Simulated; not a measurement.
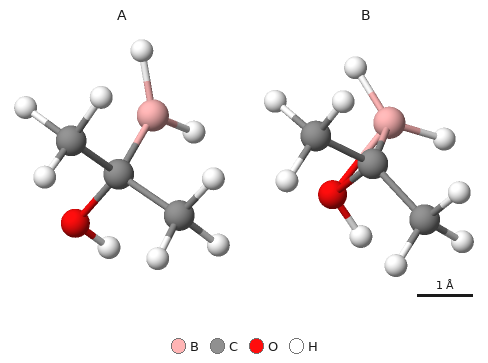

Two geometries of C3H9BO (coarse preliminary run), drawn at one scale. One is the start of a relaxation, the other its converged end. Style: ball-and-stick. Shown from a free direction.

Method: RKS PBE-D4/def2-SVP. (force threshold 0.03 eV/Å; at most 200 steps)

Question: Which one is relaxed?

Answer: Structure B is the relaxed one. The start comes from a force field. The atom that moves furthest after the best rigid fit is an H atom (0.87 Å). By element the largest moves are H 0.87 Å, O 0.63 Å, C 0.34 Å, B 0.29 Å. Near-neighbour distances that change, for instance: B–O 2.438 → 1.682 Å, C–O 1.425 → 1.554 Å, C–H 1.015 → 1.112 Å, C–H 1.146 → 1.110 Å. Bond angles that change, for instance: B–C–O 110.3° → 65.1°, B–C–C 108.9° → 122.0°, B–C–C 111.5° → 121.1°. Among other motions, groups turn about C–O by about 35°. After 10 accepted moves (12 points after the start) the energy has fallen by 20.5 kcal/mol. The largest force component goes from 4.8 to 0.027 eV/Å. The line search rejected the trial steps at points 8, 10 of the run, counted from 0. The run took 7 s on 4 threads of AMD EPYC 9R45 96-Core, on a shared host.
